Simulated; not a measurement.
**Molecular dynamics of BNH$_{5}$OF$_{3}$ (part 2 of 2)**

Continued. System: BNH$_{5}$OF$_{3}$. Method: UKS revPBE-D4/6-31G. It belongs to a series of runs on one base structure; here: dynamics from the start.

Geometry of the input (Å):
```
B  -0.4195  -1.2307  0.0573
F  1.1534  -0.9575  0.5781
F  -0.3857  -2.2623  -0.7566
F  -1.1473  -1.2711  1.1582
H  0.1998  1.1302  -0.2224
N  -0.6963  0.3229  -0.8079
H  1.3933  0.2228  0.6230
O  1.1992  1.4717  0.4951
H  -0.4930  0.1997  -1.7889
H  -1.6523  0.6187  -0.6771
H  0.8486  1.7555  1.3412
```

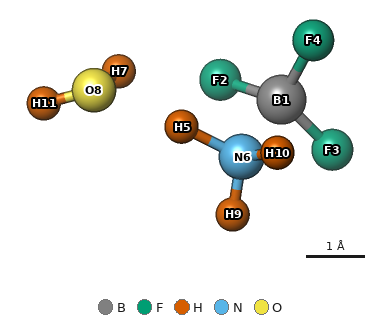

Figure 1. The geometry at step 132 of the log (ball-and-stick view, seen at a tilt; atoms are numbered from 1 in the order of the input).

Output, continued:
```
md step   104: t =    52.00 fs  T =   503.3 K  F+E_penalty+E_count = -12443.58833408 eV  E_kin = 0.585566 eV  conserved = -12443.00276826 eV  (25 SCF iters, 3 dispersion substeps)
md step   105: t =    52.50 fs  T =   402.8 K  F+E_penalty+E_count = -12443.47013934 eV  E_kin = 0.468581 eV  conserved = -12443.00155838 eV  (26 SCF iters, 3 dispersion substeps)
md step   106: t =    53.00 fs  T =   349.1 K  F+E_penalty+E_count = -12443.40723522 eV  E_kin = 0.406137 eV  conserved = -12443.00109840 eV  (26 SCF iters, 3 dispersion substeps)
md step   107: t =    53.50 fs  T =   348.7 K  F+E_penalty+E_count = -12443.40695180 eV  E_kin = 0.405651 eV  conserved = -12443.00130111 eV  (27 SCF iters, 3 dispersion substeps)
md step   108: t =    54.00 fs  T =   398.9 K  F+E_penalty+E_count = -12443.46612519 eV  E_kin = 0.464011 eV  conserved = -12443.00211458 eV  (25 SCF iters, 3 dispersion substeps)
md step   109: t =    54.50 fs  T =   488.7 K  F+E_penalty+E_count = -12443.57201315 eV  E_kin = 0.568508 eV  conserved = -12443.00350489 eV  (28 SCF iters, 3 dispersion substeps)
md step   110: t =    55.00 fs  T =   599.8 K  F+E_penalty+E_count = -12443.70317865 eV  E_kin = 0.697770 eV  conserved = -12443.00540852 eV  (27 SCF iters, 3 dispersion substeps)
md step   111: t =    55.50 fs  T =   707.9 K  F+E_penalty+E_count = -12443.83111338 eV  E_kin = 0.823479 eV  conserved = -12443.00763407 eV  (28 SCF iters, 3 dispersion substeps)
md step   112: t =    56.00 fs  T =   786.0 K  F+E_penalty+E_count = -12443.92413067 eV  E_kin = 0.914437 eV  conserved = -12443.00969365 eV  (28 SCF iters, 3 dispersion substeps)
md step   113: t =    56.50 fs  T =   812.3 K  F+E_penalty+E_count = -12443.95576124 eV  E_kin = 0.945037 eV  conserved = -12443.01072409 eV  (28 SCF iters, 3 dispersion substeps)
md step   114: t =    57.00 fs  T =   780.5 K  F+E_penalty+E_count = -12443.91791522 eV  E_kin = 0.908009 eV  conserved = -12443.00990576 eV  (28 SCF iters, 3 dispersion substeps)
md step   115: t =    57.50 fs  T =   709.0 K  F+E_penalty+E_count = -12443.83199052 eV  E_kin = 0.824771 eV  conserved = -12443.00721930 eV  (28 SCF iters, 3 dispersion substeps)
md step   116: t =    58.00 fs  T =   639.6 K  F+E_penalty+E_count = -12443.74760654 eV  E_kin = 0.744125 eV  conserved = -12443.00348104 eV  (28 SCF iters, 3 dispersion substeps)
md step   117: t =    58.50 fs  T =   624.6 K  F+E_penalty+E_count = -12443.72721787 eV  E_kin = 0.726642 eV  conserved = -12443.00057610 eV  (27 SCF iters, 3 dispersion substeps)
md step   118: t =    59.00 fs  T =   698.2 K  F+E_penalty+E_count = -12443.81388914 eV  E_kin = 0.812258 eV  conserved = -12443.00163118 eV  (28 SCF iters, 3 dispersion substeps)
md step   119: t =    59.50 fs  T =   843.5 K  F+E_penalty+E_count = -12443.98815516 eV  E_kin = 0.981318 eV  conserved = -12443.00683714 eV  (28 SCF iters, 3 dispersion substeps)
md step   120: t =    60.00 fs  T =   995.0 K  F+E_penalty+E_count = -12444.16918300 eV  E_kin = 1.157577 eV  conserved = -12443.01160632 eV  (28 SCF iters, 3 dispersion substeps)
md step   121: t =    60.50 fs  T =  1088.5 K  F+E_penalty+E_count = -12444.27891449 eV  E_kin = 1.266303 eV  conserved = -12443.01261105 eV  (28 SCF iters, 3 dispersion substeps)
md step   122: t =    61.00 fs  T =  1101.4 K  F+E_penalty+E_count = -12444.29194384 eV  E_kin = 1.281291 eV  conserved = -12443.01065240 eV  (28 SCF iters, 3 dispersion substeps)
md step   123: t =    61.50 fs  T =  1049.6 K  F+E_penalty+E_count = -12444.22892636 eV  E_kin = 1.221069 eV  conserved = -12443.00785770 eV  (28 SCF iters, 3 dispersion substeps)
md step   124: t =    62.00 fs  T =   964.1 K  F+E_penalty+E_count = -12444.12708213 eV  E_kin = 1.121575 eV  conserved = -12443.00550719 eV  (28 SCF iters, 3 dispersion substeps)
md step   125: t =    62.50 fs  T =   873.4 K  F+E_penalty+E_count = -12444.02000615 eV  E_kin = 1.016051 eV  conserved = -12443.00395481 eV  (28 SCF iters, 3 dispersion substeps)
md step   126: t =    63.00 fs  T =   797.4 K  F+E_penalty+E_count = -12443.93077974 eV  E_kin = 0.927635 eV  conserved = -12443.00314463 eV  (25 SCF iters, 3 dispersion substeps)
md step   127: t =    63.50 fs  T =   746.8 K  F+E_penalty+E_count = -12443.87177808 eV  E_kin = 0.868834 eV  conserved = -12443.00294392 eV  (25 SCF iters, 3 dispersion substeps)
md step   128: t =    64.00 fs  T =   724.6 K  F+E_penalty+E_count = -12443.84619427 eV  E_kin = 0.842948 eV  conserved = -12443.00324641 eV  (25 SCF iters, 3 dispersion substeps)
md step   129: t =    64.50 fs  T =   726.9 K  F+E_penalty+E_count = -12443.84955868 eV  E_kin = 0.845596 eV  conserved = -12443.00396283 eV  (28 SCF iters, 3 dispersion substeps)
md step   130: t =    65.00 fs  T =   744.7 K  F+E_penalty+E_count = -12443.87131503 eV  E_kin = 0.866359 eV  conserved = -12443.00495626 eV  (28 SCF iters, 3 dispersion substeps)
md step   131: t =    65.50 fs  T =   766.3 K  F+E_penalty+E_count = -12443.89738845 eV  E_kin = 0.891469 eV  conserved = -12443.00591904 eV  (28 SCF iters, 3 dispersion substeps)
md step   132: t =    66.00 fs  T =   781.3 K  F+E_penalty+E_count = -12443.91528749 eV  E_kin = 0.908970 eV  conserved = -12443.00631777 eV  (28 SCF iters, 3 dispersion substeps)
md step   133: t =    66.50 fs  T =   787.6 K  F+E_penalty+E_count = -12443.92199179 eV  E_kin = 0.916256 eV  conserved = -12443.00573579 eV  (28 SCF iters, 3 dispersion substeps)
md step   134: t =    67.00 fs  T =   794.4 K  F+E_penalty+E_count = -12443.92891842 eV  E_kin = 0.924145 eV  conserved = -12443.00477344 eV  (28 SCF iters, 3 dispersion substeps)
md step   135: t =    67.50 fs  T =   813.5 K  F+E_penalty+E_count = -12443.95168421 eV  E_kin = 0.946366 eV  conserved = -12443.00531828 eV  (28 SCF iters, 3 dispersion substeps)
md step   136: t =    68.00 fs  T =   838.0 K  F+E_penalty+E_count = -12443.98337049 eV  E_kin = 0.974862 eV  conserved = -12443.00850829 eV  (28 SCF iters, 3 dispersion substeps)
md step   137: t =    68.50 fs  T =   832.3 K  F+E_penalty+E_count = -12443.98055933 eV  E_kin = 0.968240 eV  conserved = -12443.01231924 eV  (27 SCF iters, 3 dispersion substeps)
md step   138: t =    69.00 fs  T =   757.3 K  F+E_penalty+E_count = -12443.89371749 eV  E_kin = 0.881045 eV  conserved = -12443.01267215 eV  (28 SCF iters, 3 dispersion substeps)
md step   139: t =    69.50 fs  T =   616.6 K  F+E_penalty+E_count = -12443.72495356 eV  E_kin = 0.717373 eV  conserved = -12443.00758073 eV  (27 SCF iters, 3 dispersion substeps)
md step   140: t =    70.00 fs  T =   474.4 K  F+E_penalty+E_count = -12443.55271032 eV  E_kin = 0.551891 eV  conserved = -12443.00081944 eV  (28 SCF iters, 3 dispersion substeps)
md step   141: t =    70.50 fs  T =   408.8 K  F+E_penalty+E_count = -12443.47480006 eV  E_kin = 0.475553 eV  conserved = -12442.99924747 eV  (26 SCF iters, 3 dispersion substeps)
md step   142: t =    71.00 fs  T =   438.4 K  F+E_penalty+E_count = -12443.51366346 eV  E_kin = 0.509957 eV  conserved = -12443.00370614 eV  (27 SCF iters, 3 dispersion substeps)
md step   143: t =    71.50 fs  T =   511.6 K  F+E_penalty+E_count = -12443.60359740 eV  E_kin = 0.595167 eV  conserved = -12443.00843027 eV  (26 SCF iters, 3 dispersion substeps)
md step   144: t =    72.00 fs  T =   566.3 K  F+E_penalty+E_count = -12443.66851711 eV  E_kin = 0.658837 eV  conserved = -12443.00967963 eV  (27 SCF iters, 3 dispersion substeps)
md step   145: t =    72.50 fs  T =   576.8 K  F+E_penalty+E_count = -12443.67923067 eV  E_kin = 0.671004 eV  conserved = -12443.00822661 eV  (27 SCF iters, 3 dispersion substeps)
md step   146: t =    73.00 fs  T =   552.2 K  F+E_penalty+E_count = -12443.64846388 eV  E_kin = 0.642401 eV  conserved = -12443.00606257 eV  (27 SCF iters, 3 dispersion substeps)
md step   147: t =    73.50 fs  T =   515.0 K  F+E_penalty+E_count = -12443.60348336 eV  E_kin = 0.599105 eV  conserved = -12443.00437841 eV  (27 SCF iters, 3 dispersion substeps)
md step   148: t =    74.00 fs  T =   484.6 K  F+E_penalty+E_count = -12443.56733230 eV  E_kin = 0.563795 eV  conserved = -12443.00353726 eV  (27 SCF iters, 3 dispersion substeps)
md step   149: t =    74.50 fs  T =   471.5 K  F+E_penalty+E_count = -12443.55197212 eV  E_kin = 0.548460 eV  conserved = -12443.00351229 eV  (27 SCF iters, 3 dispersion substeps)
these checks for a lower state are left out or cut short: starts, cluster_reference, orbital_swaps, neighbouring_geometries, increment
811 factors; integrals over basis functions are off by at most 1.7e-4 eV
mean field -12443.03386032 eV, -457.2730601754 hartree, gradient 6.5e-6 eV, S^2 0.000000; 0 other end points of the search recorded, 0 dependent functions left out
the calculation of the forces begins
reference -12443.03389123 eV, -457.2730613113 hartree; 26, 26 occupied and 38, 38 virtual orbitals, 811 factors
811 factors; integrals over basis functions are off by at most 1.7e-4 eV
mean field evaluation 1152: about -12442.9372 eV, gradient 5.2e0 eV
mean field -12443.03386032 eV, -457.2730601754 hartree, gradient 6.5e-6 eV, S^2 0.000000; 1 other end points of the search recorded, 0 dependent functions left out
the calculation of the forces begins
reference -12443.03389123 eV, -457.2730613113 hartree; 26, 26 occupied and 38, 38 virtual orbitals, 811 factors
md step   150: t =    75.00 fs  T =   476.1 K  F+E_penalty+E_count = -12443.55793866 eV  E_kin = 0.553836 eV  conserved = -12443.00410244 eV  (27 SCF iters, 3 dispersion substeps)
```

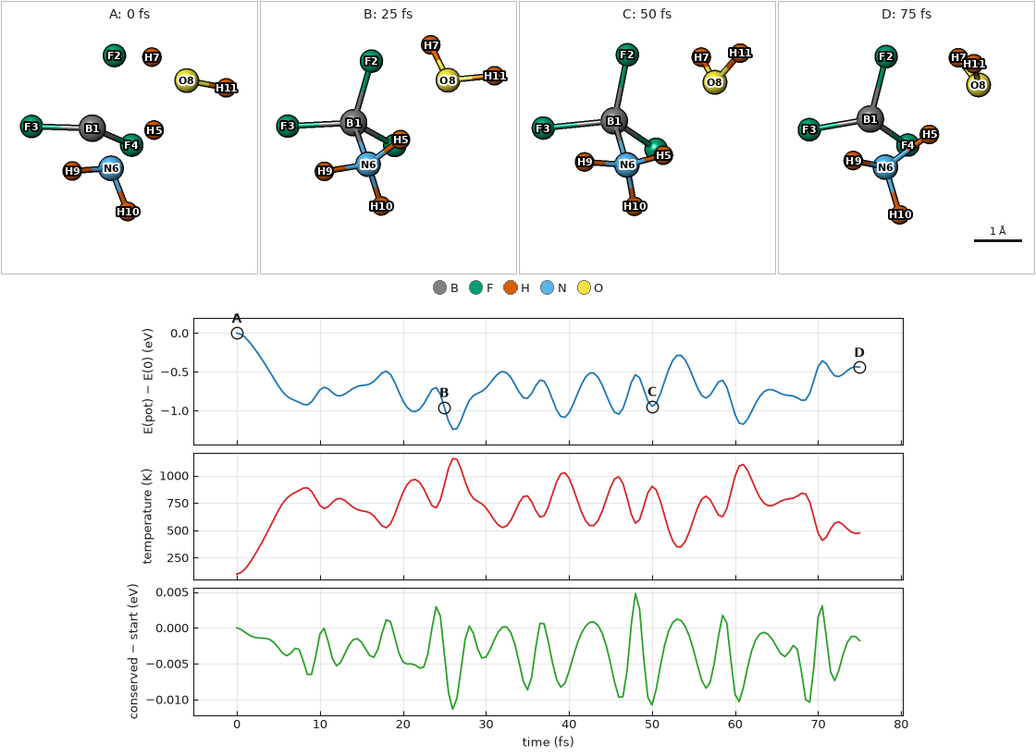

Figure 2. Frames of the molecular dynamics (ball-and-stick, seen at a tilt) above the curves, on which the letters mark them. The trajectory kept here has 151 frames over 75 fs. The temperature starts at 100 K, ranges from 100 to 1156 K and averages 719 K over the second half. The potential energy ends 0.439 eV below its first value. The conserved quantity stays within 0.016 eV. After an unweighted best fit of the last frame on the first, the root-mean-square displacement is 0.54 Å, and H11 has moved furthest (1.30 Å).

```
Total energy: -12443.55796957 eV, -457.2923208352 hartree
Atom 0 at    -0.249368    -1.285999     0.110234 Å, force    -1.128274     1.429140    -0.907807 eV/Å
Atom 1 at     1.076928    -1.173790     0.568413 Å, force     1.089507     0.799976     0.008595 eV/Å
Atom 2 at    -0.476827    -2.261965    -0.787919 Å, force     0.214210    -2.125013    -2.070934 eV/Å
Atom 3 at    -1.166582    -1.313384     1.113735 Å, force    -1.325850     0.375623     2.074539 eV/Å
Atom 4 at     0.038383     0.914652    -0.090107 Å, force    -2.451534    -0.705402    -2.306376 eV/Å
Atom 5 at    -0.682296     0.220208    -0.789946 Å, force     2.699564     2.010857     2.126121 eV/Å
Atom 6 at     1.505662     0.894558     0.864394 Å, force     0.101011     1.036875     0.078036 eV/Å
Atom 7 at     1.211408     1.838175     0.600308 Å, force    -0.289874    -1.945298     0.706328 eV/Å
Atom 8 at    -0.218104     0.301777    -1.728335 Å, force    -0.750676    -0.303999     0.559367 eV/Å
Atom 9 at    -1.673877     0.607787    -0.802269 Å, force     1.384361    -0.871944     0.132939 eV/Å
Atom 10 at     1.953698     2.278661     0.156024 Å, force     0.457556     0.299184    -0.400808 eV/Å
Dipole moment:     0.408827     1.117424    -0.590852 e Å
```

Trajectory as extended XYZ (Å, eV, eV/Å), 9 of the 151 frames kept, from step=0 to step=150:
```
11
Properties=species:S:1:pos:R:3:forces:R:3 step=0 time_fs=0.0 energy=-12443.11865 temperature=100.0
B    -0.4195   -1.2307    0.0573    2.1490   4.5689  -1.2239
F     1.1534   -0.9575    0.5781   -0.7713  -0.6881  -0.3640
F    -0.3857   -2.2623   -0.7566    0.1406  -2.4409  -2.0790
F    -1.1473   -1.2711    1.1582   -1.8374   0.0228   2.5873
H     0.1998    1.1302   -0.2224   -0.6417  -0.4627  -0.5365
N    -0.6963    0.3229   -0.8079    1.6577  -1.5088   2.2236
H     1.3933    0.2228    0.6230   -0.0170   1.8735  -0.1528
O     1.1992    1.4717    0.4951    0.2496  -2.2878  -1.1038
H    -0.4930    0.1997   -1.7889    0.1344  -0.0402  -0.7575
H    -1.6523    0.6187   -0.6771   -0.7125   0.2454   0.0689
H     0.8486    1.7555    1.3412   -0.3516   0.7178   1.3377
11
Properties=species:S:1:pos:R:3:forces:R:3 step=19 time_fs=9.5 energy=-12443.92786 temperature=792.2
B    -0.3331   -1.1019    0.0146    0.4891  -2.1547   1.6488
F     1.1009   -0.9552    0.5748   -1.1886  -0.6265  -0.9561
F    -0.3771   -2.3070   -0.8008   -0.0656   1.6539   0.2139
F    -1.1631   -1.2701    1.2124    0.3031   0.7849  -1.3685
H    -0.0737    0.9618   -0.4284    2.8976   2.8792   1.9918
N    -0.6776    0.2888   -0.7740   -2.1835  -2.8324  -1.4243
H     1.4102    0.4929    0.6900    0.4657  -0.4354   0.1726
O     1.2078    1.4436    0.4967    0.4323   0.7495  -1.3358
H    -0.4951    0.2854   -1.7699    0.1114  -0.6937  -0.8380
H    -1.6202    0.6381   -0.6581   -0.8825  -0.2831   0.3241
H     0.8783    1.8673    1.2774   -0.3791   0.9583   1.5716
11
Properties=species:S:1:pos:R:3:forces:R:3 step=38 time_fs=19.0 energy=-12443.74935 temperature=641.1
B    -0.2448   -1.0790    0.0539   -3.5713  -3.1017  -0.1437
F     1.0231   -0.9754    0.5425    2.8706   0.1083   0.6853
F    -0.3676   -2.3001   -0.8448    0.1356   1.8695   0.8942
F    -1.1736   -1.2387    1.2262    0.6472   0.5395  -1.3559
H     0.1167    1.0795   -0.2702   -1.5328  -1.5087  -0.9871
N    -0.6793    0.2204   -0.7618    1.6527   0.8516   1.4027
H     1.6258    0.6869    0.7964    1.2756  -2.9584   0.5308
O     1.2088    1.4696    0.5113   -0.9944   1.9955  -1.8653
H    -0.5517    0.0190   -1.7511    0.1007   0.2553  -0.4450
H    -1.6683    0.3507   -0.5515   -0.2592   0.4071  -0.0166
H     1.1210    2.0599    1.2422   -0.3247   1.5420   1.3005
11
Properties=species:S:1:pos:R:3:forces:R:3 step=56 time_fs=28.0 energy=-12443.98591 temperature=845.7
B    -0.3399   -1.2546    0.1031    2.4116   2.7571  -0.6427
F     1.0371   -0.9981    0.5285    0.5656  -0.5350   0.3028
F    -0.3570   -2.2261   -0.8558   -0.6289  -2.0129  -0.7971
F    -1.1650   -1.1900    1.1895   -1.5680  -0.7585   1.3925
H     0.0119    0.9778   -0.2779   -1.2378  -1.6740  -1.0751
N    -0.6761    0.1418   -0.7411    0.9346   1.3568   1.9089
H     1.6703    0.7818    0.7811    1.8887  -3.8968   1.0150
O     1.2179    1.5340    0.5371   -2.2904   2.1990  -2.4090
H    -0.5456   -0.0463   -1.7269    0.0791   0.2989  -0.5587
H    -1.6531    0.3002   -0.4916   -0.3477   0.4598  -0.4074
H     1.3672    2.2502    1.1219    0.1934   1.8057   1.2709
11
Properties=species:S:1:pos:R:3:forces:R:3 step=75 time_fs=37.5 energy=-12443.83209 temperature=711.7
B    -0.3213   -1.2790    0.1192    0.9529   1.7633  -0.3988
F     1.0881   -1.0429    0.5290   -0.5687  -0.2658   0.0588
F    -0.3688   -2.2214   -0.8949   -0.3904  -1.7516  -0.0436
F    -1.2091   -1.1682    1.1955   -0.3534  -1.0364   0.6614
H    -0.1144    0.7575   -0.3688    2.3779   3.0377   1.8978
N    -0.7010    0.0712   -0.7063   -1.5678  -0.1718  -1.8666
H     1.5336    0.7921    0.7804    1.6556  -3.8282   1.2931
O     1.2284    1.6216    0.5580   -2.7475   2.0261  -2.4762
H    -0.4901    0.0822   -1.6967    0.2890  -0.8787  -0.8564
H    -1.6345    0.4771   -0.6622   -0.7232  -0.5345   0.5857
H     1.6284    2.3521    0.9766    1.0756   1.6400   1.1448
11
Properties=species:S:1:pos:R:3:forces:R:3 step=94 time_fs=47.0 energy=-12443.93364 temperature=795.5
B    -0.2520   -1.1666    0.0998   -1.4578  -2.5767   0.5876
F     1.1271   -1.0977    0.5370   -0.7097   0.3466  -0.0569
F    -0.3948   -2.2896   -0.9351    0.0685   1.6098   1.7057
F    -1.2663   -1.1901    1.2301    1.6549  -0.2762  -1.4740
H    -0.2127    0.8701   -0.3219    1.4543   2.6872   0.5776
N    -0.7000    0.1165   -0.7127   -0.8891  -1.9429  -0.3673
H     1.4659    0.8708    0.9090    0.5418  -3.2843   0.9924
O     1.2272    1.6995    0.5632   -1.8457   1.0916  -1.4065
H    -0.4225   -0.1422   -1.6528   -0.0651   0.5206  -0.7540
H    -1.7111    0.2396   -0.6035   -0.0098  -0.1172  -0.2043
H     1.8967    2.2850    0.8693    1.2578   1.9416   0.3998
11
Properties=species:S:1:pos:R:3:forces:R:3 step=112 time_fs=56.0 energy=-12443.92413 temperature=786.0
B    -0.2710   -1.1969    0.1062    0.9595  -1.0691   0.4855
F     1.1376   -1.1373    0.5457   -1.2830   0.2646  -0.0978
F    -0.4178   -2.3007   -0.9067   -0.1290   1.6932   1.3838
F    -1.2594   -1.2269    1.2104    1.1744  -0.1094  -1.3171
H    -0.3617    1.2217   -0.5333   -0.1559  -2.3286   0.6996
N    -0.6724    0.1781   -0.7232   -0.8309   0.4593  -1.0250
H     1.3954    0.8776    0.9520    0.3900  -0.8959   0.2771
O     1.2325    1.7524    0.5773   -1.9969  -0.1234  -0.7267
H    -0.4445   -0.0185   -1.7202    0.0248   0.0709   0.3394
H    -1.7013   -0.0166   -0.6140    0.4421   1.1420  -0.2321
H     1.9731    2.3369    0.6419    1.4048   0.8962   0.2135
11
Properties=species:S:1:pos:R:3:forces:R:3 step=131 time_fs=65.5 energy=-12443.89739 temperature=766.3
B    -0.2504   -1.3007    0.1364   -0.3617   1.9363  -0.9501
F     1.1023   -1.1659    0.5531    0.3303   0.4169   0.2490
F    -0.4460   -2.2508   -0.8237   -0.0501  -1.6147  -1.1390
F    -1.2045   -1.2708    1.1410   -0.4470  -0.0332   1.0828
H    -0.1803    1.1320   -0.1648   -1.1203  -2.4664  -2.2360
N    -0.6850    0.1965   -0.7786    0.3313   2.5181   1.9385
H     1.4726    0.8920    0.8813   -0.2781  -0.1182   0.0873
O     1.2172    1.8073    0.5869   -0.6105  -1.2295   0.4450
H    -0.3806    0.2130   -1.7854   -0.0937  -0.0185   1.0047
H    -1.7506    0.3217   -0.7409    1.5970  -0.3271  -0.0497
H     2.0560    2.2530    0.4343    0.7028   0.9363  -0.4324
11
Properties=species:S:1:pos:R:3:forces:R:3 step=150 time_fs=75.0 energy=-12443.55794 temperature=476.1
B    -0.2494   -1.2860    0.1102   -1.1283   1.4291  -0.9078
F     1.0769   -1.1738    0.5684    1.0895   0.8000   0.0086
F    -0.4768   -2.2620   -0.7879    0.2142  -2.1250  -2.0709
F    -1.1666   -1.3134    1.1137   -1.3258   0.3756   2.0745
H     0.0384    0.9147   -0.0901   -2.4515  -0.7054  -2.3064
N    -0.6823    0.2202   -0.7899    2.6996   2.0109   2.1261
H     1.5057    0.8946    0.8644    0.1010   1.0369   0.0780
O     1.2114    1.8382    0.6003   -0.2899  -1.9453   0.7063
H    -0.2181    0.3018   -1.7283   -0.7507  -0.3040   0.5594
H    -1.6739    0.6078   -0.8023    1.3844  -0.8719   0.1329
H     1.9537    2.2787    0.1560    0.4576   0.2992  -0.4008
```

Results in brief:

| quantity | value |
| --- | --- |
| outcome | finished |
| mean temperature over the second half | 719 K |
| trajectory | 150 steps, 75 fs |
| ensemble | nve |
| temperature in the input | 100.0 K |
| time step | 0.5 fs |
| potential energy (last step) | −12443.5580 eV |
| mean-field energy (last step) | −12443.0339 eV |
| largest force (length of the vector) (last step) | 3.981 eV/Å |
| wall time | 9.2 min |
| peak memory | 0.13 GiB |

Remarks:

So short a trajectory is not equilibrated.

Hardware: one thread of Arm Neoverse V2. The host was shared, and the program was a development build.
